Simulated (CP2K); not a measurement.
**One shape, several levels: singlet CH4ClGe+**

Aim: a comparison of 3 runs (PBE0/TZV2P-MOLOPT-PBE0-GTH, AM1, PM3) of singlet CH4ClGe+. 

The calculation is run with CP2K 2026.2.

1 further run of the same task is left out (set aside as unsound or not needed). Runs told in other sessions of the task aren't counted.

## 1. The molecule

CH4ClGe+: 7 atoms, total charge +1, spin state singlet. SMILES of the parent species: `[CH3][GeH][Cl]`. Geometry: relaxed at PBE0-D4/def2-TZVP. That shape belongs to the parent species and isn't relaxed for this state.

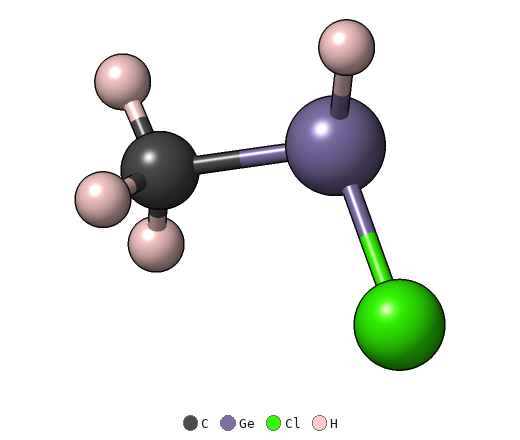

Viewed from a chosen angle; carbon dark grey, germanium purple, chlorine green, hydrogen pink.

## 2. A single-point energy at PBE0/TZV2P-MOLOPT-PBE0-GTH (core potential) (run 1)

File gas.inp:

```
&GLOBAL
 PROJECT_NAME gas
 RUN_TYPE ENERGY
 PRINT_LEVEL MEDIUM
&END
&FORCE_EVAL
 METHOD Quickstep
 &DFT
  BASIS_SET_FILE_NAME BASIS_MOLOPT_UZH
  BASIS_SET_FILE_NAME BASIS_ADMM_UZH
  POTENTIAL_FILE_NAME POTENTIAL_UZH
  CHARGE 1
  &QS
   METHOD GPW
   EPS_DEFAULT 1.0E-10
  &END
  &MGRID
   CUTOFF 400
   REL_CUTOFF 50
   NGRIDS 4
  &END
  &POISSON
   PERIODIC NONE
   POISSON_SOLVER MULTIPOLE
  &END
  &SCF
   SCF_GUESS ATOMIC
   EPS_SCF 1.0E-06
   MAX_SCF 40
   &OT
    MINIMIZER CG
    PRECONDITIONER FULL_ALL
   &END
   &OUTER_SCF
    EPS_SCF 1.0E-06
    MAX_SCF 8
   &END
  &END
  &XC
   &XC_FUNCTIONAL
    &PBE
     SCALE_X 0.75
     SCALE_C 1.0
    &END
   &END
   &HF
    FRACTION 0.25
    &SCREENING
     EPS_SCHWARZ 1.0E-09
    &END
    &MEMORY
     MAX_MEMORY 1050
    &END
   &END
  &END
  &AUXILIARY_DENSITY_MATRIX_METHOD
   ADMM_TYPE ADMMS
   EXCH_CORRECTION_FUNC PBEX
  &END
  &PRINT
   &MOMENTS
    PERIODIC F
    REFERENCE COM
    MAX_MOMENT 1
   &END
   &MO_CUBES
    NLUMO 1
    NHOMO -1
    WRITE_CUBE F
   &END
   &HIRSHFELD OFF
   &END
  &END
 &END
 &SUBSYS
  &CELL
   ABC 10.7 9.7 10.2
   PERIODIC NONE
  &END
  &COORD
   C     -0.733100     0.438400    -0.261900
   Ge     0.705400    -0.885500    -0.183100
   Cl     1.017000    -1.361700     1.909500
   H     -0.433400     1.314500     0.317300
   H     -1.646200     0.021400     0.160800
   H     -0.909900     0.729400    -1.298200
   H      2.061400    -0.324500    -0.690100
  &END
  &TOPOLOGY
   &CENTER_COORDINATES
   &END
  &END
  &KIND C
   BASIS_SET ORB TZV2P-MOLOPT-PBE0-GTH-q4
   BASIS_SET AUX_FIT admm-tzp-q4
   POTENTIAL GTH-PBE0-q4
  &END
  &KIND Ge
   BASIS_SET ORB TZV2P-MOLOPT-PBE0-GTH-q4
   BASIS_SET AUX_FIT admm-tzp-q4
   POTENTIAL GTH-PBE0-q4
  &END
  &KIND Cl
   BASIS_SET ORB TZV2P-MOLOPT-PBE0-GTH-q7
   BASIS_SET AUX_FIT admm-tzp-q7
   POTENTIAL GTH-PBE0-q7
  &END
  &KIND H
   BASIS_SET ORB TZV2P-MOLOPT-PBE0-GTH-q1
   BASIS_SET AUX_FIT admm-tzp-q1
   POTENTIAL GTH-PBE0-q1
  &END
 &END
&END
```

Started as:

```sh
$ OMP_NUM_THREADS=1 cp2k.psmp -i gas.inp > gas.out 2>&1
```

The log of the run:

```text
CP2K| version string:                                       CP2K version 2026.2
[...]
 GLOBAL| Method name                                                        CP2K
[...]
 GLOBAL| Run type                                                         ENERGY
[...]
 DFT| Spin restricted Kohn-Sham (RKS) calculation                            RKS
 DFT| Multiplicity                                                             1
[...]
 DFT| Charge                                                                   1
[...]
 FUNCTIONAL| PBE:
 QS| Method:                                                                 GPW
[...]
 QS| Density cutoff [a.u.]:                                                200.0
[...]
 QS| Relative density cutoff [a.u.]:                                        25.0
[...]
                             - Atoms:                                          7
[...]
                             - Spherical basis functions:                    143
[...]
 Number of electrons:                                                         18
[...]
     1 OT CG       0.15E+00    5.0     0.12235117       -24.8286935234 -2.48E+01
[...]
    29 OT CG       0.15E+00    2.9     0.00000070       -26.6543447527 -1.00E-10
  *** SCF run converged in    29 steps ***
[...]
  Overlap energy of the core charge distribution:               0.00000141675870
  Self energy of the core charge distribution:                -60.84004618767029
  Core Hamiltonian energy:                                     15.38411517853786
  Hartree energy:                                              25.70711778928422
  Exchange-correlation energy:                                 -5.33118305040234
  Hartree-Fock Exchange energy:                                -1.57434989925252
  Total energy:                                               -26.65434475274437
[...]
                     Mulliken Population Analysis
 #  Atom  Element  Kind  Atomic population                           Net charge
       1     C        1          4.118764                             -0.118764
       2     Ge       2          3.231840                              0.768160
       3     Cl       3          7.121367                             -0.121367
       4     H        4          0.862071                              0.137929
       5     H        4          0.874289                              0.125711
       6     H        4          0.879702                              0.120298
       7     H        4          0.911968                              0.088032
 # Total charge                             18.000000                  1.000000
[...]
  Dipole moment [Debye]
    X= -0.1284841E+01 Y=  0.1246809E+01 Z= -0.3266858E+01  Total=      3.7252802
[...]
 WARNING : did not converge in ot_eigensolver
 number of iterations          299  exceeded maximum
 current gradient / target gradient   6.4203422118306612E-005  /    1.0000000000000001E-005
[...]
 HOMO - LUMO gap [eV] :    3.935565
 ENERGY| Total FORCE_EVAL ( QS ) energy [hartree]            -26.654344752744368
[...]
```

Wall time 2.5 min (1 thread of AMD EPYC 7B13 (Zen 3), shared host); peak memory 1 GiB.

## 3. A single-point energy at AM1 (run 2)

File calc.inp:

```
&GLOBAL
 PROJECT_NAME calc
 RUN_TYPE ENERGY
 PRINT_LEVEL MEDIUM
&END GLOBAL

&FORCE_EVAL
 METHOD Quickstep
 &DFT
  CHARGE 1
  &QS
   METHOD AM1
   EPS_DEFAULT 1.0E-10
   &SE
    &COULOMB
     CUTOFF [angstrom] 50
     RC_RANGE [angstrom] 0
    &END COULOMB
    &EXCHANGE
     CUTOFF [angstrom] 50
     RC_RANGE [angstrom] 0
    &END EXCHANGE
   &END SE
  &END QS
  &POISSON
   PERIODIC NONE
   POISSON_SOLVER ANALYTIC
  &END POISSON
  ! SCF settings
  &SCF
   SCF_GUESS ATOMIC
   EPS_SCF 1.0E-07
   MAX_SCF 100
   ADDED_MOS 4
   &DIAGONALIZATION
    ALGORITHM STANDARD
   &END DIAGONALIZATION
   &MIXING
    METHOD DIRECT_P_MIXING
    ALPHA 0.4
   &END MIXING
  &END SCF
  &PRINT
   &MOMENTS
    PERIODIC F
    REFERENCE COM
    MAX_MOMENT 1
   &END MOMENTS
   &MO ON
    ENERGIES T
    OCCUPATION_NUMBERS T
    NDIGITS 6
    &EACH
     QS_SCF 0
    &END EACH
    ADD_LAST NUMERIC
   &END MO
   &HIRSHFELD OFF
   &END HIRSHFELD
  &END PRINT
 &END DFT
 &SUBSYS
  ! box in angstrom
  &CELL
   ABC 15.7 14.7 15.2
   PERIODIC NONE
  &END CELL
  &COORD
   C      6.909300     7.812000     7.032450
   Ge     8.347800     6.488100     7.111250
   Cl     8.659400     6.011900     9.203850
   H      7.209000     8.688100     7.611650
   H      5.996200     7.395000     7.455150
   H      6.732500     8.103000     5.996150
   H      9.703800     7.049100     6.604250
  &END COORD
 &END SUBSYS
&END FORCE_EVAL
```

Started as:

```sh
$ OMP_NUM_THREADS=1 cp2k.psmp calc.inp > calc.out
```

The log of the run:

```text
CP2K| version string:                                       CP2K version 2026.2
[...]
 GLOBAL| Method name                                                        CP2K
[...]
 GLOBAL| Run type                                                         ENERGY
[...]
                             - Atoms:                                          7
[...]
                             - Spherical basis functions:                     16
[...]
 Number of electrons:                                                         18
[...]
     1 P_Mix/Diag. 0.40E+00    0.0     0.80184883       -19.6692011798 -1.97E+01
[...]
    25 DIIS/Diag.  0.72E-07    0.0     0.00000009       -23.1748653571 -8.17E-14
  *** SCF run converged in    25 steps ***
  Core-core repulsion energy [eV]:                            755.93793490261362
  Core Hamiltonian energy [eV]:                              -989.95504108160264
  Two-electron integral energy [eV]:                         -793.20610175625802
  Electronic energy [eV]:                                   -1386.55809195973166
  Total energy [eV]:                                         -630.62015705711804
  Atomic reference energy [eV]:                               638.89454301085436
  Heat of formation [kcal/mol]:                               190.81188818372166
[...]
 SE_DIPOLE| Moment [Debye]          0.74648821       0.58838915       4.65762702
 SE_DIPOLE| Derivative [a.u.]       0.00000000       0.00000000       0.00000000
 ENERGY| Total FORCE_EVAL ( QS ) energy [hartree]            -23.174865357139002
[...]
```

It took 1 s on 1 thread of AMD EPYC 7B13 (Zen 3), shared host; peak memory 0.19 GiB.

## 4. The energy at PM3 (run 3)

File job.inp:

```
&GLOBAL
 PROJECT job
 RUN_TYPE ENERGY
 PRINT_LEVEL MEDIUM
&END GLOBAL

&FORCE_EVAL
 METHOD QUICKSTEP
 &DFT
  CHARGE 1
  # Quickstep
  &QS
   METHOD PM3
   EPS_DEFAULT 1.0E-10
   &SE
    &COULOMB
     CUTOFF [angstrom] 50
     RC_RANGE [angstrom] 0
    &END COULOMB
    &EXCHANGE
     CUTOFF [angstrom] 50
     RC_RANGE [angstrom] 0
    &END EXCHANGE
   &END SE
  &END QS
  &POISSON
   PERIODIC NONE
   POISSON_SOLVER ANALYTIC
  &END POISSON
  # SCF settings
  &SCF
   SCF_GUESS ATOMIC
   EPS_SCF 1.0E-06
   MAX_SCF 30
   &OT
    MINIMIZER DIIS
    PRECONDITIONER FULL_SINGLE_INVERSE
   &END OT
   &OUTER_SCF
    EPS_SCF 1.0E-06
    MAX_SCF 10
   &END OUTER_SCF
  &END SCF
  &PRINT
   &MOMENTS
    PERIODIC F
    REFERENCE COM
    MAX_MOMENT 1
   &END MOMENTS
   &MO_CUBES
    NLUMO 5
    NHOMO -1
    WRITE_CUBE F
   &END MO_CUBES
   &HIRSHFELD OFF
   &END HIRSHFELD
  &END PRINT
 &END DFT
 # structure
 &SUBSYS
  # vacuum box
  &CELL
   ABC 11.7 10.7 11.2
   PERIODIC NONE
  &END CELL
  &COORD
   C     -0.733100     0.438400    -0.261900
   Ge     0.705400    -0.885500    -0.183100
   Cl     1.017000    -1.361700     1.909500
   H     -0.433400     1.314500     0.317300
   H     -1.646200     0.021400     0.160800
   H     -0.909900     0.729400    -1.298200
   H      2.061400    -0.324500    -0.690100
  &END COORD
  &TOPOLOGY
   &CENTER_COORDINATES
   &END CENTER_COORDINATES
  &END TOPOLOGY
 &END SUBSYS
&END FORCE_EVAL
```

Started as:

```sh
$ OMP_NUM_THREADS=1 cp2k.psmp -i job.inp -o job.out
```

The log of the run:

```text
CP2K| version string:                                       CP2K version 2026.2
[...]
 GLOBAL| Method name                                                        CP2K
[...]
 GLOBAL| Run type                                                         ENERGY
[...]
                             - Atoms:                                          7
[...]
                             - Spherical basis functions:                     16
[...]
 Number of electrons:                                                         18
[...]
     1 OT DIIS     0.80E-01    0.0     0.35010488       -18.3523644504 -1.84E+01
[...]
    28 OT DIIS     0.80E-01    0.0     0.00000083       -21.1567931615 -4.96E-11
  *** SCF run converged in    28 steps ***
  Core-core repulsion energy [eV]:                            711.83543088611680
  Core Hamiltonian energy [eV]:                              -836.96889269646329
  Two-electron integral energy [eV]:                         -901.14431616179934
  Electronic energy [eV]:                                   -1287.54105077736313
  Total energy [eV]:                                         -575.70561989124622
  Atomic reference energy [eV]:                               584.31987861085440
  Heat of formation [kcal/mol]:                               198.64954097884294
[...]
 SE_DIPOLE| Moment [Debye]          0.75455922       0.06185475       3.17974139
 SE_DIPOLE| Derivative [a.u.]       0.00000000       0.00000000       0.00000000
 *** WARNING in qs_scf_post_se.F:140 :: Printing of MO cube files not ***
 *** implemented for Semi-Empirical method.                           ***
 ENERGY| Total FORCE_EVAL ( QS ) energy [hartree]            -21.156793161496491
[...]
```

It took 1.6 s on 1 thread of AMD EPYC 7B13 (Zen 3), shared host; peak memory 0.19 GiB.

## 5. The series

```csv
run,level,core potential,scheme,energy (Eh),HOMO energy (eV),LUMO energy (eV),HOMO–LUMO gap (eV),wall time
1,PBE0/TZV2P-MOLOPT-PBE0-GTH (core potential),GTH-PBE0,GPW,-26.654345,-14.50,-10.56,3.94,2.5 min
2,AM1,–,–,-23.174865,-16.96,-8.95,8.00,1 s
3,PM3,–,–,-21.156793,–,–,–,1.6 s
```

## 6. Results

| quantity | value |
| --- | --- |
| run 3: total energy | -21.15679 Eh |
| run 3: heat of formation | 198.6 kcal/mol |

In words: Force-field and semi-empirical energies have zeros of their own, so their totals don't compare. All runs together took 2.5 min, the longest 2.5 min.
